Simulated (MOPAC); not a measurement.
Run report: C$_{2}$H$_{6}$SSi (charge +1), geometry relaxation (part 1 of 2)

The run: geometry relaxation of C$_{2}$H$_{6}$SSi, charge +1, multiplicity 2. Method and program: PM3, unrestricted (MOPAC 23.2.5).

The geometry was optimised with PM3.

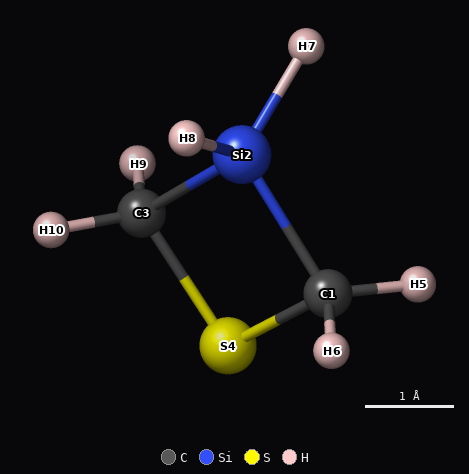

**Figure 1.** The starting structure (ball-and-stick view, seen at a tilt; atoms are numbered from 1 in the order of the input). Bond lengths as drawn: C–H 1.10 Å, C–S 1.82 Å, C–Si 1.88 Å and H–Si 1.49 Å.

**Key numbers**

```tsv
quantity	value
outcome	converged
heat of formation	189.39 kcal/mol
basis functions	22
largest force	0.001 eV/Å
⟨S²⟩	0.780
hardware	1 thread of Arm Neoverse N1, 16 GiB of memory available, shared host
peak memory	0.12 GiB
```

**Notes**

MOPAC's energies along a path are heats of formation.

**Input file (run.mop)**
```
CYCLES=200 UHF CHARGE=1 EF GNORM=0.05 PM3 AUX(PRECISION=6) T=10M THREADS=1
job C2H6SSi

C     -1.130927 +1     0.347318 +1    -0.666221 +1
Si     0.027047 +1    -0.970159 +1     0.017302 +1
C      1.088169 +1     0.443757 +1     0.664243 +1
S     -0.066345 +1     1.669960 +1    -0.018324 +1
H     -1.239883 +1     0.379260 +1    -1.756889 +1
H     -2.144227 +1     0.367708 +1    -0.247538 +1
H      0.683581 +1    -1.823097 +1    -1.016172 +1
H     -0.568572 +1    -1.838905 +1     1.074215 +1
H      2.097972 +1     0.524489 +1     0.244471 +1
H      1.193267 +1     0.512627 +1     1.753585 +1
```

Launch command:
```bash
mopac run.mop
```

**What the program printed**
```
MOPAC v23.2.5
PM3 CALCULATION RESULTS

 *  PM3        - The PM3 Hamiltonian to be used
 *  UHF        - UNRESTRICTED HARTREE-FOCK CALCULATION
 *
 *
 *
 *                 CHARGE ON SYSTEM = +1
 *
 *
 *
 *  EF         - USE EF ROUTINE FOR MINIMUM SEARCH
 *  THREADS=1  - MULTI-THREADING NOT USED
 *  CYCLES=    - DO A MAXIMUM OF 200 STEPS
 *  GNORM      - EXIT WHEN GRADIENT NORM DROPS BELOW 0.050
 *  AUX        - OUTPUT AUXILIARY INFORMATION
CYCLES=200 UHF CHARGE=1 EF GNORM=0.05 PM3 AUX(PRECISION=6) T=10M THREADS=1
 job C2H6SSi

   ATOM   CHEMICAL          X               Y               Z
  NUMBER   SYMBOL      (ANGSTROMS)     (ANGSTROMS)     (ANGSTROMS)

     1       C         -1.13092700  *   0.34731800  *  -0.66622100  *
     2      Si          0.02704700  *  -0.97015900  *   0.01730200  *
     3       C          1.08816900  *   0.44375700  *   0.66424300  *
     4       S         -0.06634500  *   1.66996000  *  -0.01832400  *
     5       H         -1.23988300  *   0.37926000  *  -1.75688900  *
     6       H         -2.14422700  *   0.36770800  *  -0.24753800  *
     7       H          0.68358100  *  -1.82309700  *  -1.01617200  *
     8       H         -0.56857200  *  -1.83890500  *   1.07421500  *
     9       H          2.09797200  *   0.52448900  *   0.24447100  *
    10       H          1.19326700  *   0.51262700  *   1.75358500  *

          CARTESIAN COORDINATES

    NO.       ATOM           X           Y           Z

     1         C         -1.1309      0.3473     -0.6662
     2        Si          0.0270     -0.9702      0.0173
     3         C          1.0882      0.4438      0.6642
     4         S         -0.0663      1.6700     -0.0183
     5         H         -1.2399      0.3793     -1.7569
     6         H         -2.1442      0.3677     -0.2475
     7         H          0.6836     -1.8231     -1.0162
     8         H         -0.5686     -1.8389      1.0742
     9         H          2.0980      0.5245      0.2445
    10         H          1.1933      0.5126      1.7536

           Empirical Formula: C2 H6 Si S  =    10 atoms

      MOLECULAR POINT GROUP   :   C2v

          UHF CALCULATION, NO. OF ALPHA ELECTRONS =   12
                           NO. OF BETA  ELECTRONS =   11

          Geometry optimization using EF

          DIAGONAL MATRIX USED AS START HESSIAN
```

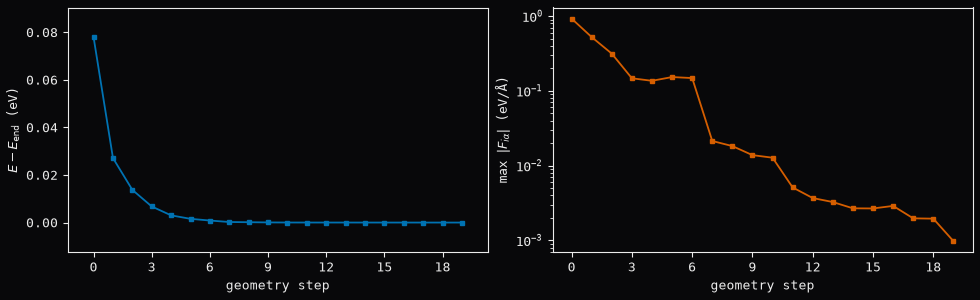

**Figure 2.** Progress of the relaxation, step by step (steps are counted from 0).

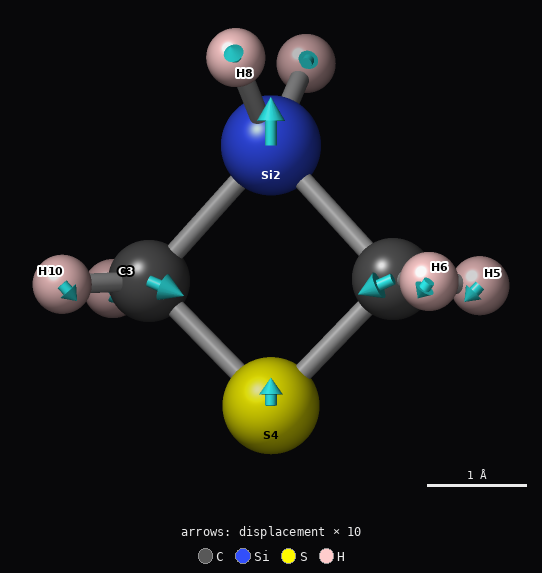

**Figure 3.** The starting structure with the displacements as teal arrows, magnified 10 times (ball-and-stick view, seen at a tilt). The two geometries are laid on each other by the best rigid fit. Over 19 geometry steps the energy falls by 0.078 eV. Largest force component: 0.93 eV/Å at the start, 0.00098 eV/Å at the end. The largest move after the best rigid fit is that of Si2, 0.049 Å. Largest moves by element: Si 0.049 Å, C 0.040 Å, S 0.029 Å, H 0.023 Å. Among the contacts that change: C1–S4 1.817 → 1.760 Å, C1–Si2 1.883 → 1.905 Å, C1–H5 1.097 → 1.106 Å, Si2–H7 1.492 → 1.486 Å. Among the angles that change: C1–Si2–C3 86.9° → 82.6°, H7–Si2–H8 109.5° → 112.8°, H5–C1–H6 106.7° → 104.4°. (Atoms are counted from 1 in the order of the input.)

```
 CYCLE:     1 TIME:   0.008 TIME LEFT: 10.00M  GRAD.:    49.180 HEAT:  191.1896
 CYCLE:     2 TIME:   0.008 TIME LEFT: 10.00M  GRAD.:    23.813 HEAT:  190.0173
 CYCLE:     3 TIME:   0.000 TIME LEFT: 10.00M  GRAD.:    16.444 HEAT:  189.7086
 CYCLE:     4 TIME:   0.008 TIME LEFT: 10.00M  GRAD.:     9.027 HEAT:  189.5476
 CYCLE:     5 TIME:   0.000 TIME LEFT: 10.00M  GRAD.:     6.578 HEAT:  189.4614
 CYCLE:     6 TIME:   0.008 TIME LEFT: 10.00M  GRAD.:     6.538 HEAT:  189.4277
 CYCLE:     7 TIME:   0.000 TIME LEFT: 10.00M  GRAD.:     5.387 HEAT:  189.4112
 CYCLE:     8 TIME:   0.008 TIME LEFT: 10.00M  GRAD.:     1.191 HEAT:  189.3968
 CYCLE:     9 TIME:   0.000 TIME LEFT: 10.00M  GRAD.:     0.861 HEAT:  189.3949
 CYCLE:    10 TIME:   0.008 TIME LEFT: 10.00M  GRAD.:     0.779 HEAT:  189.3929
 CYCLE:    11 TIME:   0.000 TIME LEFT: 10.00M  GRAD.:     0.597 HEAT:  189.3921
 CYCLE:    12 TIME:   0.008 TIME LEFT: 10.00M  GRAD.:     0.301 HEAT:  189.3919
 CYCLE:    13 TIME:   0.008 TIME LEFT: 10.00M  GRAD.:     0.177 HEAT:  189.3918
 CYCLE:    14 TIME:   0.000 TIME LEFT: 10.00M  GRAD.:     0.133 HEAT:  189.3918
 CYCLE:    15 TIME:   0.008 TIME LEFT: 10.00M  GRAD.:     0.143 HEAT:  189.3917
 CYCLE:    16 TIME:   0.000 TIME LEFT: 10.00M  GRAD.:     0.130 HEAT:  189.3917
 CYCLE:    17 TIME:   0.000 TIME LEFT: 10.00M  GRAD.:     0.113 HEAT:  189.3916
 CYCLE:    18 TIME:   0.008 TIME LEFT: 10.00M  GRAD.:     0.088 HEAT:  189.3916
 CYCLE:    19 TIME:   0.000 TIME LEFT: 10.00M  GRAD.:     0.074 HEAT:  189.3916
 CYCLE:    20 TIME:   0.000 TIME LEFT: 10.00M  GRAD.:     0.049 HEAT:  189.3916

     GRADIENT =  0.04853 IS LESS THAN CUTOFF =  0.05000

 -------------------------------------------------------------------------------
 CYCLES=200 UHF CHARGE=1 EF GNORM=0.05 PM3 AUX(PRECISION=6) T=10M THREADS=1
 job C2H6SSi

     GEOMETRY OPTIMISED USING EIGENVECTOR FOLLOWING (EF).
     SCF FIELD WAS ACHIEVED

                              PM3 CALCULATION

          FINAL HEAT OF FORMATION =        189.39157 KCAL/MOL =     792.41434 KJ/MOL

          COSMO AREA              =        122.68 SQUARE ANGSTROMS
          COSMO VOLUME            =        116.47 CUBIC ANGSTROMS

          GRADIENT NORM           =          0.04853          =       0.01535 PER ATOM
          IONIZATION POTENTIAL    =         15.363362 EV
          ALPHA SOMO LUMO (EV)    =        -15.461 -5.656
          BETA  SOMO LUMO (EV)    =        -15.363 -7.619
          NO. OF ALPHA ELECTRONS  =         12
          NO. OF BETA  ELECTRONS  =         11
          MOLECULAR WEIGHT        =         90.2149         POINT GROUP:  C2v

          MOLECULAR DIMENSIONS (Angstroms)

            Atom       Atom       Distance
            H     9    H     6     4.24306
            S     4    H     8     3.66304
            H     7    H    10     3.29784

          SCF CALCULATIONS        =         25

          WALL-CLOCK TIME         =      0.094 SECONDS
          COMPUTATION TIME        =      0.064 SECONDS

   ATOM   CHEMICAL          X               Y               Z
  NUMBER   SYMBOL      (ANGSTROMS)     (ANGSTROMS)     (ANGSTROMS)

     1       C         -1.09986212  *   0.37545044  *  -0.64729915  *
     2      Si          0.02833181  *  -1.00830454  *   0.01794119  *
     3       C          1.05528223  *   0.46917649  *   0.64460992  *
     4       S         -0.06575321  *   1.65258333  *  -0.01803691  *
     5       H         -1.23107593  *   0.40761574  *  -1.74496657  *
     6       H         -2.13024875  *   0.39650544  *  -0.24604284  *
     7       H          0.69300753  *  -1.82160527  *  -1.03254509  *
     8       H         -0.57830089  *  -1.83830175  *   1.09026034  *
     9       H          2.08182636  *   0.55195075  *   0.24158084  *
    10       H          1.18309913  *   0.54041597  *   1.74084719  *

                             CARTESIAN COORDINATES

   1    C       -1.099862122     0.375450436    -0.647299148
   2   Si        0.028331806    -1.008304545     0.017941192
   3    C        1.055282232     0.469176488     0.644609925
   4    S       -0.065753207     1.652583333    -0.018036907
   5    H       -1.231075928     0.407615736    -1.744966570
   6    H       -2.130248746     0.396505444    -0.246042844
   7    H        0.693007526    -1.821605268    -1.032545089
   8    H       -0.578300894    -1.838301747     1.090260339
   9    H        2.081826365     0.551950752     0.241580844
  10    H        1.183099131     0.540415967     1.740847192

           Empirical Formula: C2 H6 Si S  =    10 atoms

      MOLECULAR POINT GROUP   :   C2v

          ALPHA EIGENVALUES
 -39.68451 -32.71136 -26.21092 -21.72865 -20.82775 -19.77659 -19.04987 -18.73039
 -16.65517 -16.36846 -15.75556 -15.46103  -5.65552  -5.52606  -4.54771  -3.86651
  -2.73952  -2.16665  -1.36714  -1.14417  -1.00251  -0.98575

           BETA EIGENVALUES
 -38.77495 -32.65716 -24.06595 -20.84769 -20.40683 -19.48624 -18.71433 -18.23324
 -16.46124 -15.60469 -15.36336  -7.61887  -5.25341  -5.02445  -4.40694  -3.80433
  -2.76160  -2.12643  -1.31465  -1.10465  -0.97951  -0.97114

              NET ATOMIC CHARGES AND DIPOLE CONTRIBUTIONS

  ATOM NO.   TYPE          CHARGE      No. of ELECS.   s-Pop       p-Pop
    1          C          -0.507910        4.5079     1.21985     3.28806
    2         Si           0.725047        3.2750     0.96081     2.31415
    3          C          -0.507900        4.5079     1.21985     3.28805
    4          S           0.783928        5.2161     1.85718     3.35890
    5          H           0.162301        0.8377     0.83770
    6          H           0.162326        0.8377     0.83767
    7          H          -0.071228        1.0712     1.07123
    8          H          -0.071189        1.0712     1.07119
    9          H           0.162307        0.8377     0.83769
   10          H           0.162317        0.8377     0.83768
 DIPOLE           X         Y         Z       TOTAL
 POINT-CHG.    -0.057     1.622    -0.022     1.623
 HYBRID         0.024    -0.675     0.009     0.676
 SUM           -0.033     0.947    -0.013     0.948

          ATOMIC ORBITAL ELECTRON POPULATIONS

     Atom    s        px        py        pz
    1  C   1.21985   1.11289   1.05298   1.12219
    2 Si   0.96081   0.66222   0.82833   0.82360
    3  C   1.21985   1.09577   1.07406   1.11822
    4  S   1.85718   1.03658   1.22928   1.09304
    5  H   0.83770
    6  H   0.83767
    7  H   1.07123
    8  H   1.07119
    9  H   0.83769
   10  H   0.83768

                    (SZ)    =    0.500000
                    (S**2)  =    0.780351

          ATOMIC ORBITAL SPIN POPULATIONS

    Atom   Total    s     px     py     pz
         Atomic
    1  C -0.1298 -0.011 -0.029 -0.080 -0.010
    2 Si  0.0306  0.007  0.007  0.011  0.006
    3  C -0.1298 -0.011 -0.033 -0.074 -0.011
    4  S  1.0758  0.028  0.306  0.076  0.666
    5  H  0.0407  0.041
    6  H  0.0406  0.041
    7  H -0.0047 -0.005
    8  H -0.0047 -0.005
    9  H  0.0406  0.041
   10  H  0.0407  0.041

 *                    *
 * JOB ENDED NORMALLY *
 *                    *

 TOTAL JOB TIME:             0.10 SECONDS

 == MOPAC DONE ==
```

**Trajectory as extended XYZ (Å, eV, eV/Å), 20 frames, from step=0 to step=19**
```
10
Properties=species:S:1:pos:R:3:forces:R:3 step=0 energy=8.29077
C    -1.1309    0.3473   -0.6662    0.8861   0.6239   0.5358
Si    0.0270   -0.9702    0.0173    0.0270  -0.7810   0.0111
C     1.0882    0.4438    0.6642   -0.9264   0.5461  -0.5513
S    -0.0663    1.6700   -0.0183    0.0309  -0.8869   0.0122
H    -1.2399    0.3793   -1.7569   -0.0838   0.0702  -0.2003
H    -2.1442    0.3677   -0.2475   -0.2166   0.0683   0.0207
H     0.6836   -1.8231   -1.0162   -0.0083   0.0979   0.0066
H    -0.5686   -1.8389    1.0742    0.0009   0.0972  -0.0096
H     2.0980    0.5245    0.2445    0.2114   0.0829  -0.0239
H     1.1933    0.5126    1.7536    0.0787   0.0814   0.1987
10
Properties=species:S:1:pos:R:3:forces:R:3 step=1 energy=8.23993
C    -1.1147    0.3681   -0.6518    0.1551   0.1396  -0.2593
Si    0.0274   -0.9834    0.0177    0.0175  -0.3873   0.0002
C     1.0710    0.4626    0.6490   -0.1822   0.1450   0.2644
S    -0.0661    1.6544   -0.0181    0.0138  -0.2405   0.0080
H    -1.2400    0.3824   -1.7668    0.0356   0.0822   0.5165
H    -2.1477    0.3708   -0.2503    0.1190   0.0923  -0.0727
H     0.6842   -1.8192   -1.0149    0.0352   0.0108  -0.0767
H    -0.5693   -1.8351    1.0728   -0.0393   0.0078   0.0794
H     2.1013    0.5280    0.2471   -0.1150   0.0845   0.0642
H     1.1933    0.5160    1.7634   -0.0397   0.0657  -0.5241
10
Properties=species:S:1:pos:R:3:forces:R:3 step=2 energy=8.22654
C    -1.1084    0.3786   -0.6544   -0.0213  -0.1618   0.3110
Si    0.0277   -0.9932    0.0177    0.0084  -0.1263   0.0005
C     1.0640    0.4728    0.6515    0.0247  -0.1600  -0.3148
S    -0.0658    1.6479   -0.0180    0.0018   0.1066   0.0018
H    -1.2404    0.3858   -1.7480   -0.0067   0.1021  -0.1168
H    -2.1470    0.3744   -0.2510    0.2484   0.1027  -0.0756
H     0.6844   -1.8174   -1.0182    0.0589  -0.0257  -0.0942
H    -0.5697   -1.8333    1.0762   -0.0593  -0.0285   0.0957
H     2.1006    0.5315    0.2473   -0.2566   0.0856   0.0722
H     1.1935    0.5191    1.7442    0.0019   0.1053   0.1201
```
